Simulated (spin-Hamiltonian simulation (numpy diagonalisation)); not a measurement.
# A muon and two ³¹P nuclei

Without an applied field, a muon's spin precesses in the fields of nearby nuclear moments. The curve is computed for a muon at rest with two ³¹P nuclei on opposite sides, both 1.54 Å away, averaged over a powder.

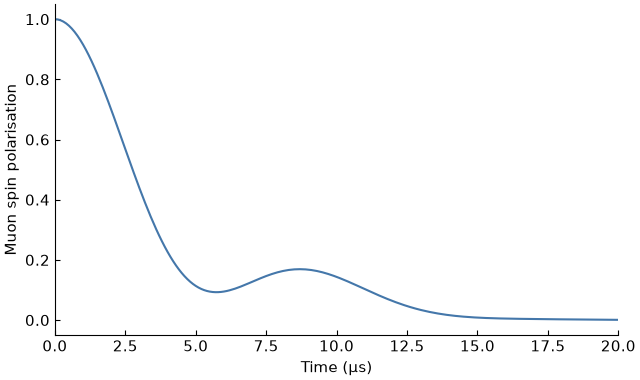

The polarisation first falls to 0.09 at 5.7 µs. Several frequencies overlap in the signal; the strongest parts are near 0.10 and 0.07 MHz. They scale with the dipolar frequency (μ₀/4π) h γ_μ γ_n / r³, 0.042 MHz for the ³¹P nuclei, and so with 1/r³: the signal measures the distance to them. The whole curve is multiplied by a slow Gaussian damping (0.18 µs⁻¹) that stands for all other nuclei, so it tends to zero at long times.
